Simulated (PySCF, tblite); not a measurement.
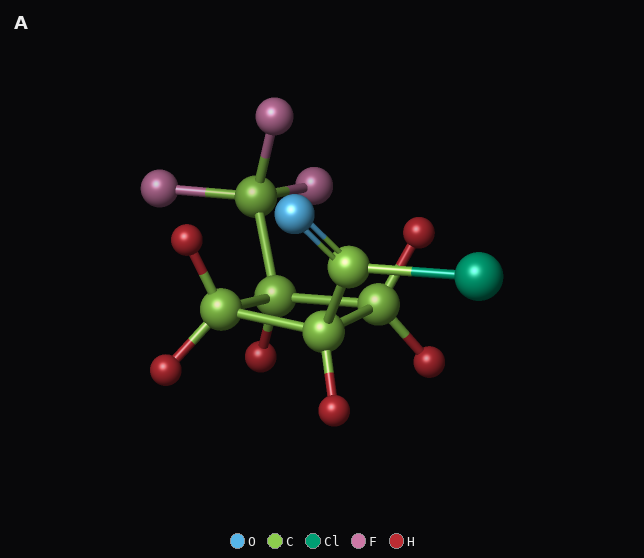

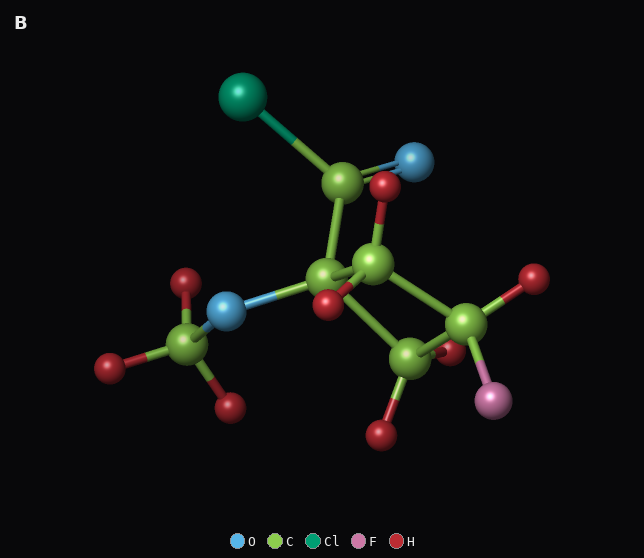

Two related species, optimised with GFN2-xTB; properties computed with PySCF 2.14.0. Both: charge 0, singlet.

### Identify both.

A is C6H6ClF3O (O=C(Cl)[C@H]1C[C@@H](C(F)(F)F)C1), B is C6H8ClFO2 (CO[C@]1(C(=O)Cl)C[C@H](F)C1).

Compare them. With PBE0/pcSseg-1: dipole moment (D), HOMO–LUMO gap (eV), HOMO energy (Kohn–Sham orbital) (eV), shielding of Cl (ppm), Hirshfeld charge of Cl (e), IAO charge of Cl (e). With GFN2-xTB: mean Cl–C length (Å).

```tsv
quantity	A	B
dipole moment (D)	3.63	1.59
HOMO–LUMO gap (eV)	7.48	6.58
HOMO energy (Kohn–Sham orbital) (eV)	−8.73	−7.98
shielding of Cl (ppm)	518.0	539.0
Hirshfeld charge of Cl (e)	−0.05	−0.03
IAO charge of Cl (e)	−0.10	−0.06
mean Cl–C length (Å)	1.771	1.754
```

Each is one conformer, and GFN2-xTB frequency runs at these geometries show minima.

Time and hardware: of two of the runs behind this (PBE0/pcSseg-1 NMR shielding; inputs of 17 to 18 atoms), the shorter needed 68 s of wall time and the longer 2.3 min, on one thread (processor not recorded).
